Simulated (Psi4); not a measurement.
# CH6N2 (methylhydrazine) at SVWN5/cc-pVDZ

Aim: the vertical singlet–triplet gap of CH6N2 (methylhydrazine) at SVWN5/cc-pVDZ, from 2 runs. 

The results are computed with Psi4 1.11.

2 further runs of the same task are left out: 2 set aside as unsound or not needed.

## 1. The structure to begin with

The species is CH6N2 (9 atoms), meant as a singlet with charge 0. SMILES: `CNN`. Geometry: relaxed at PBE0-D4/def2-TZVP. This is one conformer, not always the lowest.

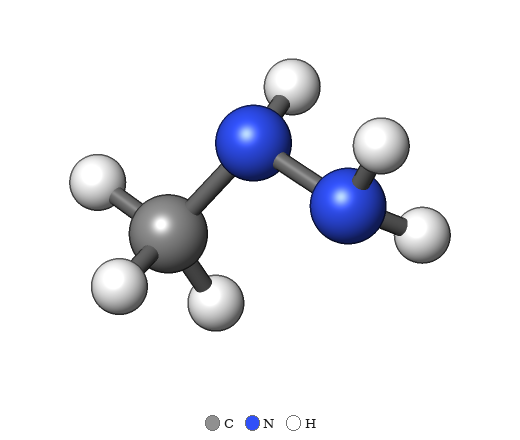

The structure, seen from a chosen angle (carbon grey, nitrogen blue, hydrogen white).

## 2. The energy at SVWN5/cc-pVDZ

Input file ch6n2.xyz:

```xyz
9
CH6N2
C     -0.632300     0.772800    -0.416900
N      0.617000     0.174400    -0.007000
N      0.386900    -0.878100     0.905200
H     -1.339400     0.063700    -0.877000
H     -0.423200     1.566400    -1.138500
H     -1.118900     1.213000     0.454700
H      1.126500    -0.146800    -0.824300
H      0.164900    -1.755100     0.439600
H      1.218500    -1.010300     1.464200
```

Input file ch6n2.py:

```python
import psi4

psi4.set_memory(1600000000)
psi4.set_num_threads(1)
psi4.set_output_file('output.dat', False)

with open('ch6n2.xyz') as f:
    atoms = ''.join(f.readlines()[2:])
mol = psi4.geometry('0 1\n' + atoms + 'symmetry c1\nno_reorient\nno_com')

psi4.set_options({
    'basis': 'cc-pVDZ',
    'puream': True,
    'e_convergence': 1e-09,
    'd_convergence': 1e-08,
    'scf_type': 'pk',
    'dft_radial_points': 99,
    'dft_spherical_points': 590,
})

result = psi4.energy("scf", dft_functional={"name": "SVWN5", "x_functionals": {"LDA_X": {}}, "c_functionals": {"LDA_C_VWN": {}}})
print(f'scf energy: {result:.10f} Eh')
for k, v in sorted(psi4.core.scalar_variables().items()):
    print(f'{k:45s} {v:18.10f}')
```

Launch:

```sh
$ python ch6n2.py
```

output.dat:

```text
[...]
  Running in c1 symmetry.
[...]
  Nuclear repulsion =   84.563479744097521
[...]
  Multiplicity = 1
[...]
  Nalpha       = 13
  Nbeta        = 13
[...]
    Number of basis functions: 72
[...]
   @RKS iter   1:  -149.44623528225793    9.12654e-02   1.28747e-02 DIIS/ADIIS
[...]
   @RKS iter  11:  -149.87505368013527   -6.53699e-12   9.71549e-09 DIIS
[...]
    Orbital Energies [Eh]
    ---------------------
    Doubly Occupied:
       1A    -13.860117     2A    -13.853083     3A     -9.781464
       4A     -0.869825     5A     -0.698088     6A     -0.567856
       7A     -0.461972     8A     -0.435586     9A     -0.390743
      10A     -0.343102    11A     -0.324020    12A     -0.197118
      13A     -0.172509
[...]
  @RKS Final Energy:  -149.87505368013527
   => Energetics <=
    Nuclear Repulsion Energy =             84.5634797440975206
    One-Electron Energy =                -371.1618217387047025
    Two-Electron Energy =                 156.9067792955210336
    DFT Exchange-Correlation Energy =     -20.1834909810491503
    Empirical Dispersion Energy =           0.0000000000000000
    VV10 Nonlocal Energy =                  0.0000000000000000
    Total Energy =                       -149.8750536801352666
[...]
 Multipole Moments:
 ------------------------------------------------------------------------------------
     Multipole            Electronic (a.u.)      Nuclear  (a.u.)        Total (a.u.)
 ------------------------------------------------------------------------------------
 L = 1.  Multiply by 2.5417464519 to convert [e a0] to [Debye]
 Dipole X            :         -5.1312653            5.4082072            0.2769419
 Dipole Y            :          0.1677312           -0.6768999           -0.5091687
 Dipole Z            :         -6.7068688            6.2449779           -0.4618909
 Magnitude           :                                                    0.7411429
[...]
```

Standard output:

```text
scf energy: -149.8750536801 Eh
CURRENT ENERGY                                   -149.8750536801
CURRENT REFERENCE ENERGY                         -149.8750536801
DD SOLVATION ENERGY                                 0.0000000000
DFT FUNCTIONAL TOTAL ENERGY                      -149.8750536801
DFT TOTAL ENERGY                                 -149.8750536801
DFT VV10 ENERGY                                     0.0000000000
DFT XC ENERGY                                     -20.1834909810
GRID ELECTRONS ALPHA                               13.0000003595
GRID ELECTRONS BETA                                13.0000003595
GRID ELECTRONS TOTAL                               26.0000007189
NUCLEAR REPULSION ENERGY                           84.5634797441
ONE-ELECTRON ENERGY                              -371.1618217387
PCM POLARIZATION ENERGY                             0.0000000000
PE ENERGY                                           0.0000000000
SCF ITERATION ENERGY                             -149.8750536801
SCF ITERATIONS                                     11.0000000000
SCF TOTAL ENERGY                                 -149.8750536801
TWO-ELECTRON ENERGY                               156.9067792955
XC GRID RADIAL POINTS                              99.0000000000
XC GRID SPHERICAL POINTS                          590.0000000000
XC GRID TOTAL POINTS                           497560.0000000000
```

Run time: 20 s. Hardware: 1 thread of Intel Xeon Platinum 8259CL at 2.50GHz (Skylake/Cascade Lake), shared host; peak memory 0.57 GiB.

## 3. The triplet: energy and gradient at USVWN5/cc-pVDZ

Input file input.dat:

```
memory 1600 MB

molecule molecule1 {
  0 3
  C     -0.632300     0.772800    -0.416900
  N      0.617000     0.174400    -0.007000
  N      0.386900    -0.878100     0.905200
  H     -1.339400     0.063700    -0.877000
  H     -0.423200     1.566400    -1.138500
  H     -1.118900     1.213000     0.454700
  H      1.126500    -0.146800    -0.824300
  H      0.164900    -1.755100     0.439600
  H      1.218500    -1.010300     1.464200
  units angstrom
  symmetry c1
}

set globals {
  basis                cc-pVDZ
  reference            uks
  puream               true
  e_convergence        1e-09
  d_convergence        1e-08
  scf_type             pk
  dft_radial_points    99
  dft_spherical_points 590
  maxiter              100
}

E, wfn = gradient('scf', dft_functional={"name": "SVWN5", "x_functionals": {"LDA_X": {}}, "c_functionals": {"LDA_C_VWN": {}}}, return_wfn=True)
oeprop(wfn, 'DIPOLE', 'MULLIKEN_CHARGES', 'LOWDIN_CHARGES', title='SCF')
```

Launch:

```sh
$ psi4 -i input.dat -o output.dat -n 1
```

output.dat (excerpt; [...] marks lines left out):

```text
[...]
  Running in c1 symmetry.
[...]
  Nuclear repulsion =   84.563479744097521
[...]
  Multiplicity = 3
[...]
  Nalpha       = 14
  Nbeta        = 12
[...]
    Number of basis functions: 72
[...]
   @UKS iter   1:  -149.17769929915409    3.59801e-01   1.29569e-02 DIIS/ADIIS
[...]
   @UKS iter  17:  -149.66434271765792   -1.13687e-13   2.85537e-09 DIIS
[...]
   @S^2 Observed:                2.001155905E+00
[...]
  @UKS Final Energy:  -149.66434271765792
   => Energetics <=
    Nuclear Repulsion Energy =             84.5634797440975206
    One-Electron Energy =                -369.4186446802947330
    Two-Electron Energy =                 155.2363137781193529
    DFT Exchange-Correlation Energy =     -20.0454915595800713
    Empirical Dispersion Energy =           0.0000000000000000
    VV10 Nonlocal Energy =                  0.0000000000000000
    Total Energy =                       -149.6643427176579166
[...]
  -Total Gradient:
     Atom            X                  Y                   Z
    ------   -----------------  -----------------  -----------------
       1       -0.017704116293    -0.001073623983    -0.013945509942
       2        0.088095339366     0.018516807279    -0.066203578723
       3       -0.004804965235    -0.082844813789     0.003695315051
       4        0.003793971904     0.015510413720     0.005519781047
       5       -0.008419662485    -0.009867040701     0.015824878745
       6        0.005590446585    -0.001561788104    -0.012142209623
       7       -0.055754722769     0.017585020612     0.045933992171
       8        0.027373955020     0.037833880797     0.031601789406
       9       -0.038169228192     0.005900825174    -0.010284976428
[...]
 Multipole Moments:
 ------------------------------------------------------------------------------------
[...]
```

Wall time 37 s (1 thread of Intel Xeon Platinum 8259CL at 2.50GHz (Skylake/Cascade Lake), shared host); peak memory 0.57 GiB.

## 4. Results

Level: SVWN5/cc-pVDZ.

| quantity | value |
| --- | --- |
| singlet: total energy | -149.87505 Eh |
| singlet: dipole moment | 1.88 D |
| singlet: HOMO energy | -4.69 eV |
| singlet: LUMO energy | 0.79 eV |
| singlet: HOMO–LUMO gap | 5.49 eV |
| triplet: total energy | -149.66434 Eh |
| triplet: dipole moment | 1.46 D |
| triplet: HOMO energy (highest over α and β) | -0.33 eV |
| triplet: ⟨S²⟩ | 2.001 |
| triplet: largest force on an atom | 5.746 eV/Å |
| vertical energy of the triplet above the singlet | 5.734 eV |

**Reading.** At this shape the triplet lies 5.73 eV (553 kJ/mol) above the singlet.
